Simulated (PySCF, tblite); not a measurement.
# C₂H₈OSi: dynamics, then NMR shifts and electronic excitations on frames, part 2 of 2

tblite 0.8.0 and PySCF 2.14.0. Atoms count from 0. The steps go on from the part before.

## (8) Excited states and response: 625 fs, PBE0/def2-SVPD

The job: settings as JSON, then the geometry in Å.

```
{"job": {"kind": "uv", "xc": "PBE0", "basis": "def2-SVPD", "nstates": 5, "ntriplets": 0}, "charge": 0, "multiplicity": 1}
O     -0.250700     0.978500     1.748700
C     -0.077100    -0.416500     2.080000
C     -0.402500    -1.405600     0.890400
Si    -1.905700    -0.640300    -0.003900
H      0.123900     1.277500     0.894100
H      0.948500    -0.566100     2.392000
H     -0.768200    -0.536700     2.870400
H     -0.870500    -2.295400     1.373800
H      0.473100    -1.745200     0.341000
H     -2.826300     0.104400     0.966000
H     -2.766200    -1.754600    -0.423000
H     -1.563200     0.309400    -1.084700
```

With the program's defaults for keys left out, this is: TDDFT PBE0/def2-SVPD, vertical, gas phase, core orbitals frozen in the response.

Output:

```text
coarse grid: 9848 points
cycle   1  E = -445.0851620421  dE =  4.813e-02  |g| = 5.743e-01  |ddm| = 3.838e+00
cycle   2  E = -444.9991695719  dE =  8.599e-02  |g| = 8.840e-01  |ddm| = 1.330e+00
cycle   3  E = -445.1511592732  dE = -1.520e-01  |g| = 7.279e-02  |ddm| = 7.593e-01
cycle   4  E = -445.1520565226  dE = -8.972e-04  |g| = 3.272e-02  |ddm| = 1.085e-01
cycle   5  E = -445.1523304625  dE = -2.739e-04  |g| = 5.833e-03  |ddm| = 4.423e-02
cycle   6  E = -445.1523392464  dE = -8.784e-06  |g| = 8.760e-04  |ddm| = 9.903e-03
final grid: 88528 points
cycle   7  E = -445.2162923565  dE = -1.810e-05  |g| = 8.041e-03  |ddm| = 5.887e-02
cycle   8  E = -445.2162770363  dE =  1.532e-05  |g| = 1.185e-02  |ddm| = 1.855e-02
cycle   9  E = -445.2163063364  dE = -2.930e-05  |g| = 8.961e-04  |ddm| = 1.077e-02
cycle  10  E = -445.2163065102  dE = -1.739e-07  |g| = 1.706e-04  |ddm| = 1.091e-03
cycle  11  E = -445.2163065171  dE = -6.881e-09  |g| = 2.904e-05  |ddm| = 2.587e-04
cycle  12  E = -445.2163065173  dE = -2.102e-10  |g| = 1.396e-05  |ddm| = 6.775e-05
converged SCF energy = -445.2163065173

Static polarisability (au): isotropic 59.451, principal 53.817 59.208 65.327

Singlet excitations
state   eV       nm        f      main configurations
  1   6.8375    181.3   0.00883   H->L 0.92
  2   7.7088    160.8   0.00239   H->L+2 0.38, H->L+1 0.34, H-1->L 0.16
  3   7.8218    158.5   0.02787   H-1->L 0.77, H->L+1 0.17
  4   7.8811    157.3   0.00518   H->L+2 0.51, H->L+1 0.40
  5   8.0004    155.0   0.01296   H-2->L 0.90
```

Wall time 9.5 s (1 thread of Arm Neoverse V1, shared host); peak memory 0.64 GiB.

In short: HOMO -8.03 eV, LUMO 0.21 eV; lowest singlet 6.84 eV.

## (9) NMR shieldings: 800 fs, PBE0/pcSseg-1

The job: settings as JSON, then the geometry in Å.

```
{"job": {"kind": "nmr", "xc": "PBE0", "basis": "pcSseg-1", "pop": false}, "charge": 0, "multiplicity": 1}
O      0.366300     1.140900     1.629900
C     -0.033100    -0.152000     1.868400
C     -0.528500    -0.955100     0.547100
Si    -2.244400    -0.442400    -0.052100
H      1.170300     1.112000     1.211400
H      0.849200    -0.625000     2.293800
H     -0.797700    -0.287900     2.614700
H     -0.603400    -2.022000     0.817100
H      0.329400    -0.804400    -0.144100
H     -3.197300    -1.255700     0.625600
H     -2.373200    -0.962100    -1.497200
H     -2.327100     0.989600     0.039000
```

With the program's defaults for keys left out, this is: GIAO PBE0/pcSseg-1 NMR shielding, non-relativistic, gas phase.

Output:

```text
coarse grid: 9848 points
cycle   1  E = -445.2664235634  dE =  1.901e-01  |g| = 6.120e-01  |ddm| = 2.844e+00
cycle   2  E = -445.2237488180  dE =  4.267e-02  |g| = 7.910e-01  |ddm| = 9.972e-01
cycle   3  E = -445.3352538181  dE = -1.115e-01  |g| = 5.116e-02  |ddm| = 6.131e-01
cycle   4  E = -445.3356192372  dE = -3.654e-04  |g| = 2.455e-02  |ddm| = 4.856e-02
cycle   5  E = -445.3357611576  dE = -1.419e-04  |g| = 5.362e-03  |ddm| = 2.358e-02
cycle   6  E = -445.3357680336  dE = -6.876e-06  |g| = 8.429e-04  |ddm| = 4.926e-03
final grid: 88528 points
cycle   7  E = -445.3703154995  dE = -1.597e-05  |g| = 7.580e-03  |ddm| = 1.597e-02
cycle   8  E = -445.3703054867  dE =  1.001e-05  |g| = 1.039e-02  |ddm| = 1.194e-02
cycle   9  E = -445.3703271210  dE = -2.163e-05  |g| = 4.807e-04  |ddm| = 7.031e-03
cycle  10  E = -445.3703271610  dE = -3.994e-08  |g| = 1.570e-04  |ddm| = 4.721e-04
cycle  11  E = -445.3703271664  dE = -5.406e-09  |g| = 2.755e-05  |ddm| = 1.540e-04
cycle  12  E = -445.3703271665  dE = -1.686e-10  |g| = 5.589e-06  |ddm| = 3.114e-05
converged SCF energy = -445.3703271665

GIAO shielding tensors (ppm)
atom      isotropic    diamagn.    paramagn.     s11        s22        s33       span
  0 O      313.569     389.045     -75.475    286.177    306.001    348.530     62.353
  1 C      123.993     241.749    -117.755     87.152    123.182    161.646     74.494
  2 C      164.712     251.985     -87.272    139.847    166.707    187.583     47.736
  3 Si     428.812     879.701    -450.889    391.820    425.487    469.131     77.311
  4 H       33.365      36.150      -2.785     24.043     29.834     46.218     22.175
  5 H       27.460      29.763      -2.304     21.338     27.962     33.080     11.742
  6 H       28.361      28.723      -0.362     23.685     28.684     32.714      9.029
  7 H       30.490      30.914      -0.424     25.983     28.772     36.715     10.732
  8 H       30.308      32.516      -2.208     26.092     29.379     35.452      9.360
  9 H       28.274      29.459      -1.185     24.952     26.302     33.568      8.616
 10 H       26.860      27.876      -1.016     23.685     24.988     31.908      8.224
 11 H       27.736      29.007      -1.271     23.949     26.772     32.487      8.539
```

Run time: 5.8 s. Hardware: 1 thread of Arm Neoverse V1, shared host; peak memory 0.56 GiB.

In short: δ C1 62.9, C2 22.2, O0 22.5, Si3 -79.7, H10 4.86, H5 4.26 ppm.

## (10) Excited states and response: 800 fs, PBE0/def2-SVPD

Same as in step 9 but for these lines:

```diff
@@ -1,2 +1,2 @@
-{"job": {"kind": "nmr", "xc": "PBE0", "basis": "pcSseg-1", "pop": false}, "charge": 0, "multiplicity": 1}
+{"job": {"kind": "uv", "xc": "PBE0", "basis": "def2-SVPD", "nstates": 5, "ntriplets": 0}, "charge": 0, "multiplicity": 1}
 O      0.366300     1.140900     1.629900
```

Method: TDDFT PBE0/def2-SVPD, vertical, gas phase, core orbitals frozen in the response.

Output:

```text
coarse grid: 9848 points
cycle   1  E = -445.0784113961  dE =  1.588e-01  |g| = 5.744e-01  |ddm| = 3.729e+00
cycle   2  E = -445.0199494283  dE =  5.846e-02  |g| = 8.033e-01  |ddm| = 1.224e+00
cycle   3  E = -445.1436410053  dE = -1.237e-01  |g| = 5.718e-02  |ddm| = 6.843e-01
cycle   4  E = -445.1441322989  dE = -4.913e-04  |g| = 2.866e-02  |ddm| = 8.516e-02
cycle   5  E = -445.1443392370  dE = -2.069e-04  |g| = 5.195e-03  |ddm| = 3.811e-02
cycle   6  E = -445.1443460777  dE = -6.841e-06  |g| = 6.801e-04  |ddm| = 8.272e-03
final grid: 88528 points
cycle   7  E = -445.2087014734  dE = -1.777e-05  |g| = 7.111e-03  |ddm| = 5.776e-02
cycle   8  E = -445.2086917743  dE =  9.699e-06  |g| = 9.903e-03  |ddm| = 1.587e-02
cycle   9  E = -445.2087123713  dE = -2.060e-05  |g| = 5.625e-04  |ddm| = 8.890e-03
cycle  10  E = -445.2087124380  dE = -6.671e-08  |g| = 1.425e-04  |ddm| = 7.397e-04
cycle  11  E = -445.2087124428  dE = -4.755e-09  |g| = 2.706e-05  |ddm| = 2.081e-04
cycle  12  E = -445.2087124430  dE = -2.010e-10  |g| = 7.232e-06  |ddm| = 5.749e-05
converged SCF energy = -445.2087124430

Static polarisability (au): isotropic 59.259, principal 53.746 55.063 68.967

Singlet excitations
state   eV       nm        f      main configurations
  1   6.8074    182.1   0.00079   H->L 0.92
  2   7.6523    162.0   0.02248   H->L+1 0.40, H->L+3 0.33, H->L+2 0.09
  3   7.6880    161.3   0.02739   H->L+1 0.47, H->L+3 0.23, H-1->L 0.14
  4   7.7339    160.3   0.00924   H-1->L 0.77, H->L+3 0.10, H->L+2 0.09
  5   7.9899    155.2   0.07979   H->L+2 0.64, H->L+3 0.26
```

Wall time 9.2 s (1 thread of Arm Neoverse V1, shared host); peak memory 0.64 GiB.

Key values: HOMO -7.83 eV, LUMO 0.29 eV; lowest singlet 6.81 eV.

## (11) Shielding tensors: 1000 fs, PBE0/pcSseg-1

The job: settings as JSON, then the geometry in Å.

```
{"job": {"kind": "nmr", "xc": "PBE0", "basis": "pcSseg-1", "pop": false}, "charge": 0, "multiplicity": 1}
O     -0.515800     0.429500     2.420900
C      0.470800    -0.500200     1.853500
C      0.038800    -0.858100     0.418000
Si    -1.933800    -0.902300     0.339300
H     -0.417600     1.119700     1.825200
H      1.485400    -0.023300     1.898700
H      0.429900    -1.369100     2.576500
H      0.437500    -1.844200     0.058100
H      0.235700     0.039500    -0.288600
H     -2.482100    -0.508600     1.724700
H     -2.273200    -2.246400     0.033800
H     -2.388400     0.218800    -0.531100
```

Method: GIAO PBE0/pcSseg-1 NMR shielding, non-relativistic, gas phase.

Output:

```text
coarse grid: 9848 points
cycle   1  E = -445.2521570073  dE =  5.092e-02  |g| = 6.332e-01  |ddm| = 2.805e+00
cycle   2  E = -445.1682340640  dE =  8.392e-02  |g| = 9.289e-01  |ddm| = 1.247e+00
cycle   3  E = -445.3271702740  dE = -1.589e-01  |g| = 6.859e-02  |ddm| = 8.386e-01
cycle   4  E = -445.3278703013  dE = -7.000e-04  |g| = 3.477e-02  |ddm| = 7.059e-02
cycle   5  E = -445.3281740223  dE = -3.037e-04  |g| = 6.100e-03  |ddm| = 3.294e-02
cycle   6  E = -445.3281829167  dE = -8.894e-06  |g| = 7.778e-04  |ddm| = 5.998e-03
final grid: 88528 points
cycle   7  E = -445.3631954208  dE = -1.245e-05  |g| = 8.077e-03  |ddm| = 1.645e-02
cycle   8  E = -445.3631784667  dE =  1.695e-05  |g| = 1.238e-02  |ddm| = 1.348e-02
cycle   9  E = -445.3632085421  dE = -3.008e-05  |g| = 5.424e-04  |ddm| = 8.149e-03
cycle  10  E = -445.3632085943  dE = -5.213e-08  |g| = 1.862e-04  |ddm| = 5.774e-04
cycle  11  E = -445.3632086019  dE = -7.639e-09  |g| = 3.503e-05  |ddm| = 1.831e-04
cycle  12  E = -445.3632086022  dE = -2.606e-10  |g| = 1.108e-05  |ddm| = 4.159e-05
converged SCF energy = -445.3632086022

GIAO shielding tensors (ppm)
atom      isotropic    diamagn.    paramagn.     s11        s22        s33       span
  0 O      258.924     393.486    -134.563    212.494    258.274    306.003     93.509
  1 C      118.531     244.099    -125.568     91.782    108.613    155.197     63.415
  2 C      161.854     252.904     -91.050    135.915    157.687    191.960     56.045
  3 Si     430.798     879.110    -448.312    385.977    426.858    479.558     93.581
  4 H       33.315      36.384      -3.069     25.951     31.554     42.440     16.489
  5 H       26.813      28.690      -1.877     22.218     26.192     32.028      9.810
  6 H       27.161      27.657      -0.496     22.899     26.169     32.414      9.515
  7 H       29.054      30.458      -1.404     24.304     27.089     35.769     11.465
  8 H       28.592      31.641      -3.050     24.482     27.706     33.588      9.106
  9 H       25.297      27.780      -2.482     20.541     27.406     27.945      7.404
 10 H       28.156      29.511      -1.354     24.478     26.002     33.989      9.512
 11 H       27.561      28.730      -1.169     24.084     25.797     32.803      8.719
```

Run time: 5.8 s. Hardware: 1 thread of Arm Neoverse V1, shared host; peak memory 0.56 GiB.

This run: δ C1 68.4, C2 25.1, O0 77.2, Si3 -81.6, H9 6.42, H5 4.90 ppm.

## (12) Excited states and response: 1000 fs, PBE0/def2-SVPD

Same as in step 11 but for these lines:

```diff
@@ -1,2 +1,2 @@
-{"job": {"kind": "nmr", "xc": "PBE0", "basis": "pcSseg-1", "pop": false}, "charge": 0, "multiplicity": 1}
+{"job": {"kind": "uv", "xc": "PBE0", "basis": "def2-SVPD", "nstates": 5, "ntriplets": 0}, "charge": 0, "multiplicity": 1}
 O     -0.515800     0.429500     2.420900
```

With the program's defaults for keys left out, this is: TDDFT PBE0/def2-SVPD, vertical, gas phase, core orbitals frozen in the response.

Output:

```text
coarse grid: 9848 points
cycle   1  E = -445.0635301110  dE =  2.099e-02  |g| = 5.968e-01  |ddm| = 3.628e+00
cycle   2  E = -444.9624216541  dE =  1.011e-01  |g| = 9.382e-01  |ddm| = 1.427e+00
cycle   3  E = -445.1350804723  dE = -1.727e-01  |g| = 6.815e-02  |ddm| = 8.556e-01
cycle   4  E = -445.1357961164  dE = -7.156e-04  |g| = 3.569e-02  |ddm| = 1.055e-01
cycle   5  E = -445.1361279376  dE = -3.318e-04  |g| = 6.048e-03  |ddm| = 4.782e-02
cycle   6  E = -445.1361371826  dE = -9.245e-06  |g| = 8.933e-04  |ddm| = 9.754e-03
final grid: 88528 points
cycle   7  E = -445.2009640086  dE = -1.473e-05  |g| = 7.770e-03  |ddm| = 5.778e-02
cycle   8  E = -445.2009469840  dE =  1.702e-05  |g| = 1.202e-02  |ddm| = 1.790e-02
cycle   9  E = -445.2009771063  dE = -3.012e-05  |g| = 6.853e-04  |ddm| = 1.072e-02
cycle  10  E = -445.2009772095  dE = -1.032e-07  |g| = 1.678e-04  |ddm| = 8.746e-04
cycle  11  E = -445.2009772159  dE = -6.466e-09  |g| = 3.509e-05  |ddm| = 2.560e-04
cycle  12  E = -445.2009772162  dE = -3.083e-10  |g| = 1.388e-05  |ddm| = 7.284e-05
converged SCF energy = -445.2009772162

Static polarisability (au): isotropic 60.857, principal 55.350 59.245 67.976

Singlet excitations
state   eV       nm        f      main configurations
  1   6.6819    185.6   0.00863   H->L 0.96
  2   7.1022    174.6   0.02113   H-1->L 0.95
  3   7.5594    164.0   0.02262   H->L+1 0.69, H->L+2 0.11
  4   7.7447    160.1   0.03614   H->L+2 0.31, H-2->L 0.28, H->L+1 0.23
  5   7.8196    158.6   0.00044   H-2->L 0.42, H->L+2 0.15, H->L+3 0.15
```

Wall time 9.6 s (1 thread of Arm Neoverse V1, shared host); peak memory 0.64 GiB.

This run: HOMO -7.85 eV, LUMO 0.12 eV; lowest singlet 6.68 eV.

## (13) Side by side: NMR shifts

Shifts (ppm) of some atoms, chosen among heavy atoms and hydrogens apart, with basis size and wall time:

| frame | C1 | C2 | H11 | H9 | H4 | O0 | Si3 | functions | time |
| --- | --- | --- | --- | --- | --- | --- | --- | --- | --- |
| 250 fs | 68.8 | 19.1 | 5.69 | 3.45 | 1.28 | 61.9 | -72.5 | 115 | 6.1 s |
| 425 fs | 60.4 | 22.6 | 3.24 | 3.10 | 0.77 | 61.7 | -78.9 | 115 | 6 s |
| 625 fs | 66.6 | 17.8 | 4.10 | 5.09 | 0.90 | 57.5 | -78.2 | 115 | 5.8 s |
| 800 fs | 62.9 | 22.2 | 3.98 | 3.44 | -1.65 | 22.5 | -79.7 | 115 | 5.8 s |
| 1000 fs | 68.4 | 25.1 | 4.16 | 6.42 | -1.60 | 77.2 | -81.6 | 115 | 5.8 s |

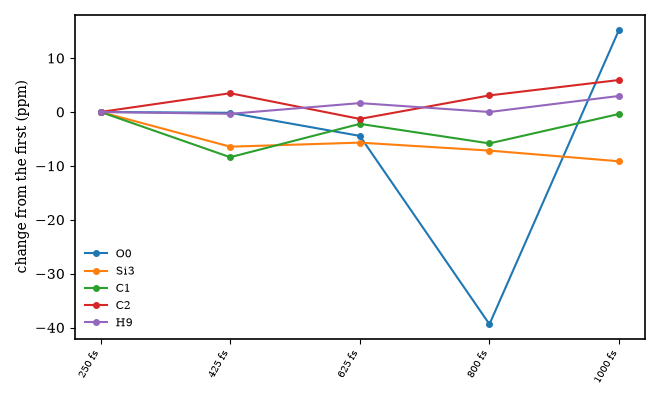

How five of the tabulated atoms move from run to run.

## (14) Run by run: electronic excitations

Excitations and ground-state properties, with basis size and wall time:

| frame | lowest singlet (eV) | brightest (eV) | f | gap (eV) | α (Å³) | μ (D) | functions | time |
| --- | --- | --- | --- | --- | --- | --- | --- | --- |
| 250 fs | 6.56 | 7.88 | 0.065 | 7.84 | 9.21 | 1.77 | 151 | 9.7 s |
| 425 fs | 6.59 | 7.79 | 0.048 | 7.92 | 8.55 | 1.90 | 151 | 9.3 s |
| 625 fs | 6.84 | 7.82 | 0.028 | 8.25 | 8.81 | 1.89 | 151 | 9.5 s |
| 800 fs | 6.81 | 7.99 | 0.080 | 8.12 | 8.78 | 1.62 | 151 | 9.2 s |
| 1000 fs | 6.68 | 7.74 | 0.036 | 7.97 | 9.02 | 1.96 | 151 | 9.6 s |

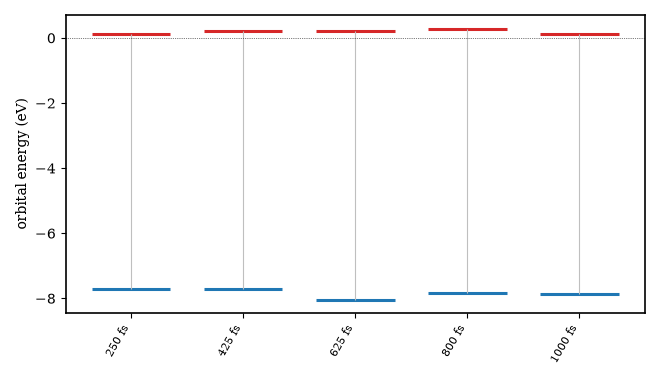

HOMO (blue) and LUMO (red) run by run.

## (15) Results

This closing draws on all 2 parts.

| quantity | value |
| --- | --- |
| thermostat | 400 K |
| mean temperature, second half | 330 K |
| mean potential energy above the minimum | 0.44 eV |
| ¹³C shifts against TMS (PBE0/pcSseg-1, 250 fs) | 68.8, 19.1 ppm |
| ¹H shifts against TMS (PBE0/pcSseg-1, 250 fs) | 5.69, 5.47, 5.01, 4.31, 3.45, 1.84, 1.28, 0.78 ppm |
| ¹⁷O shifts against H2O (PBE0/pcSseg-1, 250 fs) | 61.9 ppm |
| ²⁹Si shifts against TMS (PBE0/pcSseg-1, 250 fs) | -72.5 ppm |
| lowest singlet (PBE0/def2-SVPD, 250 fs) | 6.56 eV (189 nm), f = 0.005 |
| brightest single state of those computed | state 5, 7.88 eV, f = 0.065 |
| range of the shift of O0 | 22.5 to 77.2 ppm |
| range of the lowest singlet | 6.56 to 6.84 eV |

In words: In the second half the potential energy averages 0.44 eV above the minimum; equipartition over 30 harmonic modes at 400 K would give 0.52 eV. With 12 atoms the temperature swings widely (199 to 575 K). Shifts at one fixed geometry are not the observed spectrum, which averages over the motion. In the first frame run (250 fs): The widest tensor belongs to O0: span 90 ppm, with a paramagnetic part of -115 ppm. The lowest singlet, at 6.56 eV, is HOMO→LUMO 0.90 and is weak; of the 5 states computed, the strongest absorption comes from state 5 at 7.88 eV (the last computed, so partners may be missing). States above −ε(HOMO) lie where TDDFT describes them poorly and they hang on the basis; the brightest is among them. In ppm, O0 moves most: its shift spreads over 54.6 ppm, from 22.5 (800 fs) to 77.2 (1000 fs). The lowest singlet runs from 6.56 eV (250 fs) to 6.84 eV (625 fs), while the orbital gap spans 7.84 to 8.25 eV. The lowest state need not be the same one in every run.
